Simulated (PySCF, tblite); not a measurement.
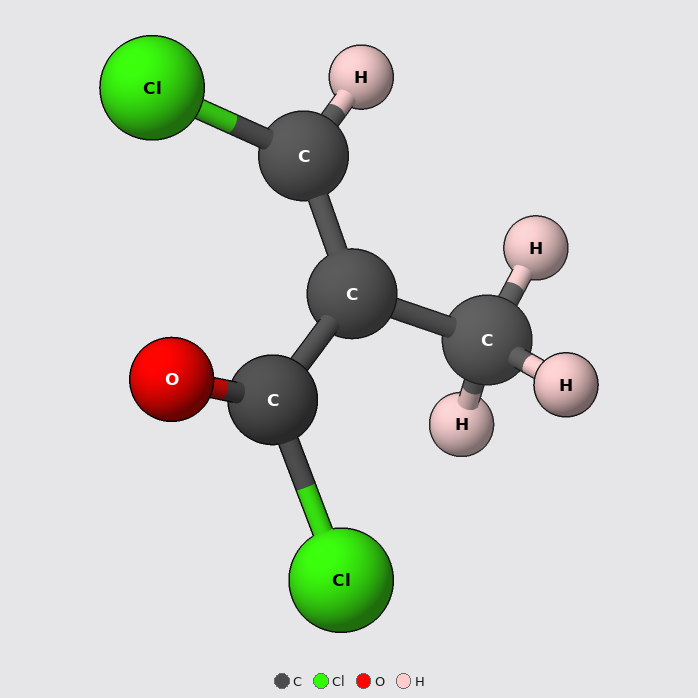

Ball-and-stick drawing of a structure.

Computed geometry: GFN2-xTB optimisation. A GFN2-xTB frequency run at this geometry shows a minimum.

Description:

The molecule is C₄H₄Cl₂O. Its SMILES string is `C/C(=C/Cl)C(=O)Cl`. It has no ring. Among its groups: alkene, C–Cl bond. Coordination: 1 C tetrahedral; 3 C trigonal planar.

The parts below concern this one geometry. Atoms keep their numbers from picture to picture.

Geometry

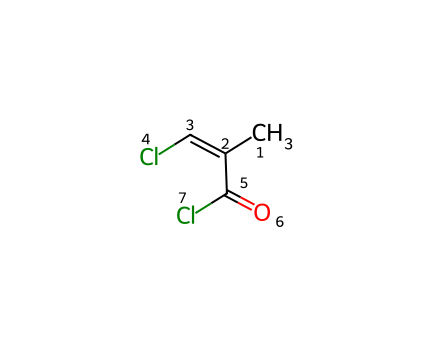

A structural formula, with wedges where it has stereocentres; small numbers name the atoms. The configuration is that of a computed structure (GFN2-xTB).

> What are the Cahn–Ingold–Prelog descriptors?

C2=C3: Z.

Electronic properties

A GFN2-xTB frequency run at this geometry shows a minimum. Properties computed with PBE0/pcSseg-1, gas phase (PySCF 2.14.0).

Computed properties:

- dipole moment: 3.80 D
- HOMO energy (Kohn–Sham orbital): −8.01 eV
- LUMO energy (Kohn–Sham orbital): −2.37 eV
- HOMO–LUMO gap: 5.64 eV

NMR shielding

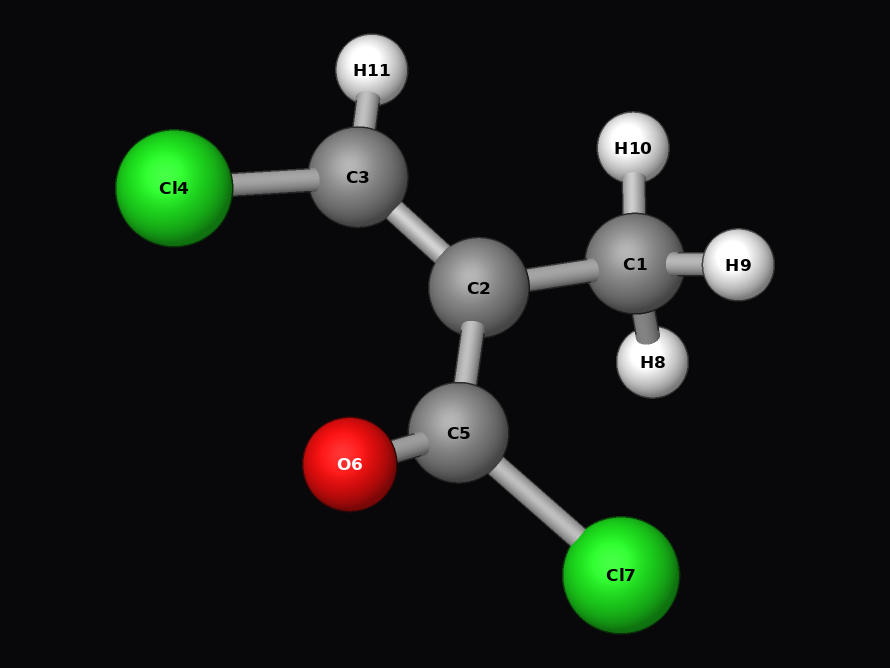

A GFN2-xTB frequency run at this geometry shows a minimum. Method: GIAO PBE0/pcSseg-1 NMR shielding, non-relativistic, gas phase (PySCF 2.14.0). Principal shieldings σ11 ≤ σ22 ≤ σ33, span Ω = σ33 − σ11, skew κ = 3(σiso − σ22)/Ω.

Give the shielding tensors of the O atoms.

```
atom     σ11     σ22    σ33    σiso      Ω     κ
  O6  −679.1  −348.8  251.7  −258.8  930.8  0.29
```

Shieldings and span in ppm.

Bond orders

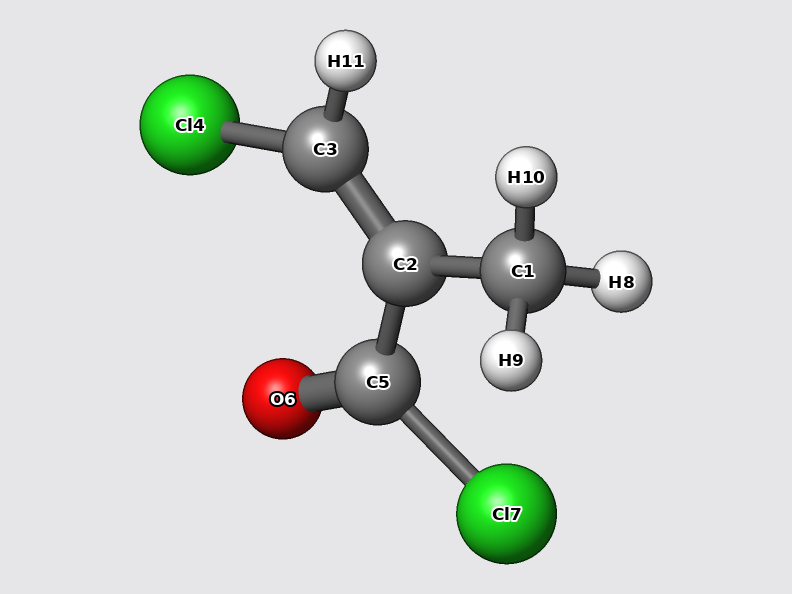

The thickness of each stick grows with its Mayer bond order. A GFN2-xTB frequency run at this geometry shows a minimum. Method: PBE0/pcSseg-1 (PySCF 2.14.0).

> Which bond has the highest Mayer bond order?

C5–O6, 2.06, at a length of 1.189 Å.

List the Mayer bond orders of C1–C2, C1–H8, C1–H9, C1–H10, C2–C3, C2–C5, C3–Cl4, C3–H11, C5–O6, C5–Cl7. Atoms whose distances differ by more than 0.02 Å in this geometry are listed apart.

| bond | Mayer order | length (Å) |
| --- | --- | --- |
| C1–C2 | 1.06 | 1.497 |
| C1–H8 | 0.94 | 1.088 |
| C1–H9 | 0.94 | 1.088 |
| C1–H10 | 0.94 | 1.086 |
| C2–C3 | 1.74 | 1.344 |
| C2–C5 | 0.96 | 1.464 |
| C3–Cl4 | 1.13 | 1.695 |
| C3–H11 | 0.93 | 1.081 |
| C5–O6 | 2.06 | 1.189 |
| C5–Cl7 | 0.96 | 1.777 |

Charges

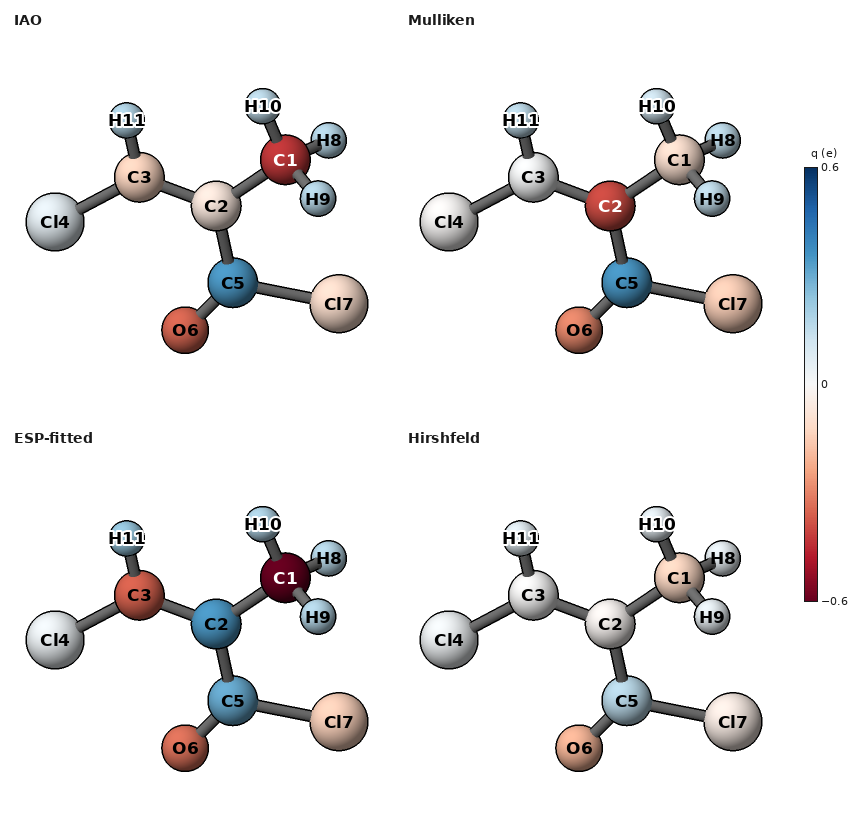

Atomic charges of one calculation by 4 schemes, on one colour scale. A GFN2-xTB frequency run at this geometry shows a minimum. Computed with PBE0/pcSseg-1 (PySCF 2.14.0).

> Which scheme gives the most polar picture (largest mean size of the charges)?

The ESP-fitted charges are the largest in size here, and the Hirshfeld charges the smallest.

> On which atom do the schemes disagree most?

On C2 (from −0.39 to 0.34 e).

List the charges (e), one line for each set of equivalent atoms. Atoms whose distances differ by more than 0.02 Å in this geometry are listed apart.

```tsv
atom	IAO	Mulliken	ESP-fitted	Hirshfeld
C1	−0.42	−0.09	−0.60	−0.12
C2	−0.07	−0.39	0.34	−0.02
C3	−0.13	0.01	−0.35	0.00
Cl4	0.06	−0.01	0.03	0.02
C5	0.34	0.35	0.30	0.16
O6	−0.35	−0.29	−0.33	−0.20
Cl7	−0.10	−0.14	−0.14	−0.05
H8	0.17	0.15	0.17	0.04
H9	0.17	0.15	0.17	0.04
H10	0.15	0.12	0.18	0.05
H11	0.18	0.15	0.23	0.06
```

Mulliken values depend strongly on the basis set and can even reverse the polarity of a bond.

Wall time with 11 atoms in the input: PBE0/pcSseg-1 NMR shielding in PySCF, 18 s, on one thread of Arm Neoverse V1. The hosts were shared with other jobs.
